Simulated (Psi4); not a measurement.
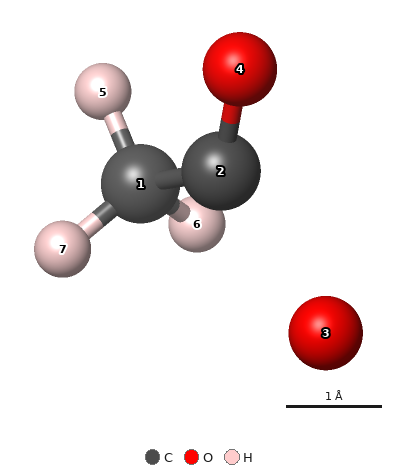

The structure (ball-and-stick view, seen at a tilt; atoms are numbered from 1 in the order of the input). Sticks are drawn by distance; a stretched bond gets none, so the picture shows separate pieces. Bond lengths as drawn: C–C 1.48 Å, C–H 1.09 Å and C–O 1.25 Å.

# Energy and gradient calculation, with input and output: C2H3O2

C2H3O2, multiplicity 2, computed with B3LYP/6-31G*, UKS (Psi4 1.11).

A bond length was changed on purpose from its optimised value.

Input (c2h3o2.in):
```
memory 1.6 GB

molecule geom {
  0 2
  C
  C 1 R2
  O 2 R3 1 A3
  O 2 R4 1 A4 3 D4
  H 1 R5 2 A5 4 D5
  H 1 R6 5 A6 2 D6
  H 1 R7 5 A7 6 D7

  R2 = 1.482784
  R3 = 2.2525
  A3 = 124.27737
  R4 = 1.249354
  A4 = 124.68687
  D4 = -179.87126
  R5 = 1.08956
  A5 = 110.29019
  D5 = 1.88838
  R6 = 1.09155
  A6 = 110.0919
  D6 = -120.71301
  R7 = 1.091683
  A7 = 109.91993
  D7 = -118.85219
  symmetry c1
}

set globals {
  reference            uks
  puream               true
  e_convergence        1e-09
  d_convergence        1e-08
  scf_type             pk
  dft_radial_points    99
  dft_spherical_points 590
  maxiter              100
}

result = gradient("b3lyp/6-31G*")
```

Machine: 1 thread of Intel Xeon (Granite Rapids), 32 GiB of memory available, shared host.

Launch command:
```bash
psi4 c2h3o2.in c2h3o2.out -n 1
```

What the program printed:
```
Psi4 1.11 release

gradient() will perform analytic gradient computation.

   => Loading Basis Set <=

    Name: 6-31G*
    Role: ORBITAL
    Keyword: BASIS

         ---------------------------------------------------------
                                   SCF
                              UKS Reference
                        1 Threads,   1525 MiB Core
         ---------------------------------------------------------

  ==> Geometry <==

    Molecular point group: c1
    Full point group: C1

    Geometry (in Angstrom), charge = 0, multiplicity = 2:

       Center              X                  Y                   Z               Mass
    ------------   -----------------  -----------------  -----------------  -----------------
         C            0.000708421779     0.226729773726    -1.623106296607    12.000000000000
         C            0.000708421779     0.226729773726    -0.140322296607    12.000000000000
         O            0.000708421779    -1.634557839123     1.128285078532    15.994914619570
         O           -0.001599881287     1.254039086761     0.570673951206    15.994914619570
         H            0.032089147439     1.248198834888    -2.000938535499     1.007825032230
         H            0.865251944192    -0.333351011543    -1.984153958732     1.007825032230
         H           -0.900063095838    -0.275004234290    -1.981778055656     1.007825032230

  Running in c1 symmetry.

  Rotational constants: A =      0.35459  B =      0.17585  C =      0.12019 [cm^-1]
  Rotational constants: A =  10630.41513  B =   5271.72213  C =   3603.08585 [MHz]
  Nuclear repulsion =   96.002640614662340

  Charge       = 0
  Multiplicity = 2
  Electrons    = 31
  Nalpha       = 16
  Nbeta        = 15

  ==> Algorithm <==

  SCF Algorithm Type is PK.
  DIIS enabled.
  MOM disabled.
  Fractional occupation disabled.
  Guess Type is SAD.
  Energy threshold   = 1.00e-09
  Density threshold  = 1.00e-08
  Integral threshold = 1.00e-12

  ==> Primary Basis <==

  Basis Set: 6-31G*
    Blend: 6-31G*
    Number of shells: 30
    Number of basis functions: 62
    Number of Cartesian functions: 66
    Spherical Harmonics?: true
    Max angular momentum: 2

  ==> DFT Potential <==

   => LibXC <=

    Version 7.1.2

   => Composite Functional: B3LYP <=

    B3LYP Hyb-GGA Exchange-Correlation Functional

    Deriv               =              1
    GGA                 =           TRUE
    Meta                =          FALSE

    Exchange Hybrid     =           TRUE
    MP2 Hybrid          =          FALSE

   => Exchange Functionals <=

    0.0800   Slater exchange
    0.7200         Becke 88

   => Exact (HF) Exchange <=

    0.2000               HF

   => Correlation Functionals <=

    0.1900   Vosko, Wilk & Nusair (VWN5_RPA)
    0.8100   Lee, Yang & Parr

   => LibXC Density Thresholds  <==

    XC_HYB_GGA_XC_B3LYP:  1.00E-15

   => Molecular Quadrature <=

    Radial Scheme          =       TREUTLER
    Pruning Scheme         =           NONE
    Nuclear Scheme         =       TREUTLER

    Blocking Scheme        =         OCTREE
    BS radius alpha        =              1
    Pruning alpha          =              1
    Radial Points          =             99
    Spherical Points       =            590
    Total Points           =         386645
    Total Blocks           =           2798
    Max Points             =            256
    Max Functions          =             61
    Weights Tolerance      =       1.00E-15

  ==> Integral Setup <==

  Using in-core PK algorithm.
   Calculation information:
      Number of atoms:                   7
      Number of AO shells:              30
      Number of primitives:             72
      Number of atomic orbitals:        66
      Number of basis functions:        62

      Integral cutoff                 1.00e-12
      Number of threads:                 1

  Performing in-core PK
  Using 3816162 doubles for integral storage.
  We computed 100164 shell quartets total.
  Whereas there are 108345 unique shell quartets.

  ==> DiskJK: Disk-Based J/K Matrices <==

    J tasked:                  Yes
    K tasked:                  Yes
    wK tasked:                  No
    Memory [MiB]:              564
    Schwarz Cutoff:          1E-12

  Cached 100.0% of DFT collocation blocks in 0.566 [GiB].

  Minimum eigenvalue in the overlap matrix is 6.8709418192E-03.
  Reciprocal condition number of the overlap matrix is 1.4969459538E-03.
    Using symmetric orthogonalization.

  ==> Pre-Iterations <==

  SCF Guess: Superposition of Atomic Densities via on-the-fly atomic UHF (no occupation information).

   -------------------------
    Irrep   Nso     Nmo
   -------------------------
     A         62      62
   -------------------------
    Total      62      62
   -------------------------

  ==> Iterations <==

                        Total Energy        Delta E     RMS |[F,P]|

   @UKS iter SAD:  -227.20478904938506   -2.27205e+02   0.00000e+00
   @UKS iter   1:  -228.02799366736087   -8.23205e-01   1.14715e-02 ADIIS/DIIS
   @UKS iter   2:  -225.92022158681252    2.10777e+00   3.21089e-02 ADIIS/DIIS
   @UKS iter   3:  -227.85477758609306   -1.93456e+00   1.49098e-02 ADIIS/DIIS
   @UKS iter   4:  -228.19499523511979   -3.40218e-01   6.33728e-03 ADIIS/DIIS
   @UKS iter   5:  -228.25694818960210   -6.19530e-02   2.11300e-03 ADIIS/DIIS
   @UKS iter   6:  -228.26538423175299   -8.43604e-03   7.82031e-04 ADIIS/DIIS
   @UKS iter   7:  -228.26754378957344   -2.15956e-03   2.57458e-04 ADIIS/DIIS
   @UKS iter   8:  -228.26831319761055   -7.69408e-04   1.94349e-04 ADIIS/DIIS
   @UKS iter   9:  -228.26942527128034   -1.11207e-03   2.15106e-04 ADIIS/DIIS
   @UKS iter  10:  -228.26971018256171   -2.84911e-04   3.64947e-04 ADIIS/DIIS
   @UKS iter  11:  -228.27011986753058   -4.09685e-04   2.37189e-04 ADIIS/DIIS
   @UKS iter  12:  -228.27075813986698   -6.38272e-04   9.96138e-06 DIIS
   @UKS iter  13:  -228.27075562856257    2.51130e-06   1.81713e-05 DIIS
   @UKS iter  14:  -228.27075915719357   -3.52863e-06   2.16961e-06 DIIS
   @UKS iter  15:  -228.27075904250555    1.14688e-07   3.69517e-06 DIIS
   @UKS iter  16:  -228.27075919412647   -1.51621e-07   6.58465e-07 DIIS
   @UKS iter  17:  -228.27075919807467   -3.94820e-09   9.16990e-08 DIIS
   @UKS iter  18:  -228.27075919819538   -1.20707e-10   7.11581e-08 DIIS
   @UKS iter  19:  -228.27075919827459   -7.92113e-11   3.71274e-08 DIIS
   @UKS iter  20:  -228.27075919831856   -4.39684e-11   3.49503e-08 DIIS
   @UKS iter  21:  -228.27075919838560   -6.70468e-11   3.43999e-08 DIIS
   @UKS iter  22:  -228.27075919854991   -1.64306e-10   3.27779e-08 DIIS
   @UKS iter  23:  -228.27075919896561   -4.15696e-10   3.00503e-08 DIIS
   @UKS iter  24:  -228.27075919992112   -9.55509e-10   2.29258e-08 DIIS
   @UKS iter  25:  -228.27075920035867   -4.37552e-10   1.40130e-08 DIIS
   @UKS iter  26:  -228.27075920045345   -9.47864e-11   6.27006e-09 DIIS
  Energy and wave function converged.

  ==> Post-Iterations <==

   Electrons on quadrature grid:
      Nalpha   =   15.9999999368 ; deviation = -6.319e-08
      Nbeta    =   14.9999999588 ; deviation = -4.124e-08
      Ntotal   =   30.9999998956 ; deviation = -1.044e-07

   @Spin Contamination Metric:   3.223158937E-01
   @S^2 Expected:                7.500000000E-01
   @S^2 Observed:                1.072315894E+00
   @S   Expected:                5.000000000E-01
   @S   Observed:                5.000000000E-01

    Orbital Energies [Eh]
    ---------------------

    Alpha Occupied:

       1A    -19.216403     2A    -19.192306     3A    -10.347834
       4A    -10.239168     5A     -1.074389     6A     -0.912812
       7A     -0.796002     8A     -0.568050     9A     -0.485057
      10A     -0.484265    11A     -0.471053    12A     -0.398537
      13A     -0.391029    14A     -0.361838    15A     -0.318078
      16A     -0.289173

    Alpha Virtual:

      17A     -0.094025    18A     -0.059026    19A      0.088201
      20A      0.123460    21A      0.133596    22A      0.221875
      23A      0.276128    24A      0.503460    25A      0.511806
      26A      0.568848    27A      0.574307    28A      0.604294
      29A      0.671895    30A      0.727417    31A      0.814372
      32A      0.815000    33A      0.872572    34A      0.902495
      35A      0.912548    36A      0.925392    37A      0.937655
      38A      0.978924    39A      1.009053    40A      1.228514
      41A      1.279054    42A      1.351992    43A      1.494260
      44A      1.510861    45A      1.558995    46A      1.697574
      47A      1.764626    48A      1.796885    49A      1.797616
      50A      1.798696    51A      1.841128    52A      1.916204
      53A      1.934743    54A      2.030240    55A      2.052861
      56A      2.122184    57A      2.265546    58A      2.308779
      59A      2.474945    60A      2.512385    61A      2.777509
      62A      2.877348

    Beta Occupied:

       1A    -19.221374     2A    -19.154167     3A    -10.352874
       4A    -10.240758     5A     -1.084152     6A     -0.805561
       7A     -0.792150     8A     -0.578217     9A     -0.491549
      10A     -0.486526    11A     -0.482986    12A     -0.402462
      13A     -0.400021    14A     -0.256313    15A     -0.248653

    Beta Virtual:

      16A     -0.100558    17A     -0.084960    18A     -0.067583
      19A      0.087173    20A      0.120299    21A      0.131925
      22A      0.216542    23A      0.273922    24A      0.500793
      25A      0.504450    26A      0.564354    27A      0.572690
      28A      0.601959    29A      0.669896    30A      0.728828
      31A      0.813030    32A      0.814951    33A      0.873708
      34A      0.904651    35A      0.923382    36A      0.978742
      37A      0.987677    38A      1.006909    39A      1.019887
      40A      1.230137    41A      1.291433    42A      1.348950
      43A      1.494406    44A      1.519456    45A      1.567978
      46A      1.703698    47A      1.759097    48A      1.793322
      49A      1.863773    50A      1.871771    51A      1.877723
      52A      1.944030    53A      1.986256    54A      2.023756
      55A      2.067241    56A      2.135540    57A      2.259340
      58A      2.299672    59A      2.462582    60A      2.506902
      61A      2.763212    62A      2.871696

    Final Occupation by Irrep:
              A
    DOCC [    15 ]
    SOCC [     1 ]
    NA   [    16 ]
    NB   [    15 ]

  @UKS Final Energy:  -228.27075920045345

   => Energetics <=

    Nuclear Repulsion Energy =             96.0026406146623401
    One-Electron Energy =                -501.2046642543672874
    Two-Electron Energy =                 200.2962401958546650
    DFT Exchange-Correlation Energy =     -23.3649757566031369
    Empirical Dispersion Energy =           0.0000000000000000
    VV10 Nonlocal Energy =                  0.0000000000000000
    Total Energy =                       -228.2707592004534547

  UHF NO Occupations:
  HONO-2 :   14  A 1.9990940
  HONO-1 :   15  A 1.8253693
  HONO-0 :   16  A 1.0000000
  LUNO+0 :   17  A 0.1746307
  LUNO+1 :   18  A 0.0009060
  LUNO+2 :   19  A 0.0005688
  LUNO+3 :   20  A 0.0002091

Computation Completed

Properties will be evaluated at   0.000000,   0.000000,   0.000000 [a0]

Properties computed using the SCF density matrix

 Multipole Moments:

 ------------------------------------------------------------------------------------
     Multipole            Electronic (a.u.)      Nuclear  (a.u.)        Total (a.u.)
 ------------------------------------------------------------------------------------

 L = 1.  Multiply by 2.5417464519 to convert [e a0] to [Debye]
 Dipole X            :          0.0001790           -0.0025561           -0.0023771
 Dipole Y            :         -0.2005385            0.5980054            0.3974669
 Dipole Z            :          3.9759594           -5.5855955           -1.6096362
 Magnitude           :                                                    1.6579850

 ------------------------------------------------------------------------------------

	total time  =         21 seconds =       0.35 minutes

         ------------------------------------------------------------
                                   SCF GRAD
         ------------------------------------------------------------

  ==> Geometry <==

    Molecular point group: c1
    Full point group: C1

    Geometry (in Angstrom), charge = 0, multiplicity = 2:

       Center              X                  Y                   Z               Mass
    ------------   -----------------  -----------------  -----------------  -----------------
         C            0.000708421779     0.226729773726    -1.623106296607    12.000000000000
         C            0.000708421779     0.226729773726    -0.140322296607    12.000000000000
         O            0.000708421779    -1.634557839123     1.128285078532    15.994914619570
         O           -0.001599881287     1.254039086761     0.570673951206    15.994914619570
         H            0.032089147439     1.248198834888    -2.000938535499     1.007825032230
         H            0.865251944192    -0.333351011543    -1.984153958732     1.007825032230
         H           -0.900063095838    -0.275004234290    -1.981778055656     1.007825032230

  Nuclear repulsion =   96.002640614662340

  ==> Basis Set <==

  Basis Set: 6-31G*
    Blend: 6-31G*
    Number of shells: 30
    Number of basis functions: 62
    Number of Cartesian functions: 66
    Spherical Harmonics?: true
    Max angular momentum: 2

  ==> DirectJKGrad: Integral-Direct SCF Gradients <==

    Gradient:                    1
    J tasked:                  Yes
    K tasked:                  Yes
    wK tasked:                  No
    Integrals threads:           1
    Schwarz Cutoff:          1E-12

  ==> DFT Potential <==

   => LibXC <=

    Version 7.1.2

   => Composite Functional: B3LYP <=

    B3LYP Hyb-GGA Exchange-Correlation Functional

    Deriv               =              1
    GGA                 =           TRUE
    Meta                =          FALSE

    Exchange Hybrid     =           TRUE
    MP2 Hybrid          =          FALSE

   => Exchange Functionals <=

    0.0800   Slater exchange
    0.7200         Becke 88

   => Exact (HF) Exchange <=

    0.2000               HF

   => Correlation Functionals <=

    0.1900   Vosko, Wilk & Nusair (VWN5_RPA)
    0.8100   Lee, Yang & Parr

   => LibXC Density Thresholds  <==

    XC_HYB_GGA_XC_B3LYP:  1.00E-15

   => Molecular Quadrature <=

    Radial Scheme          =       TREUTLER
    Pruning Scheme         =           NONE
    Nuclear Scheme         =       TREUTLER

    Blocking Scheme        =         OCTREE
    BS radius alpha        =              1
    Pruning alpha          =              1
    Radial Points          =             99
    Spherical Points       =            590
    Total Points           =         386645
    Total Blocks           =           2798
    Max Points             =            256
    Max Functions          =             61
    Weights Tolerance      =       1.00E-15

  -Total Gradient:
     Atom            X                  Y                   Z
    ------   -----------------  -----------------  -----------------
       1       -0.000331789566     0.017626767082     0.005106135786
       2        0.000363046782    -0.086640290855    -0.091989634424
       3        0.000002560946    -0.033868429202     0.029813167960
       4       -0.000249088345     0.100433693262     0.056435787588
       5       -0.000115283005    -0.002967064679    -0.002767767048
       6       -0.000876148288     0.002668545536     0.001816079151
       7        0.001206662701     0.002747742717     0.001584457937

	total time  =          2 seconds =       0.03 minutes

    Psi4 run time: 0:00:23.10
```

Key numbers:

| quantity | value |
| --- | --- |
| outcome | converged |
| total energy | −228.270759 hartree |
| basis functions | 62 |
| largest force | 6.498 eV/Å |
| ⟨S²⟩ | 1.072 |
| dipole moment | 4.21 D |
| wall time | 24 s |
| peak memory | 0.84 GiB |

Further notes kept with the run: spin contaminated. ⟨S²⟩ is 1.07 against 0.75 for a pure state: the solution is spin-contaminated.
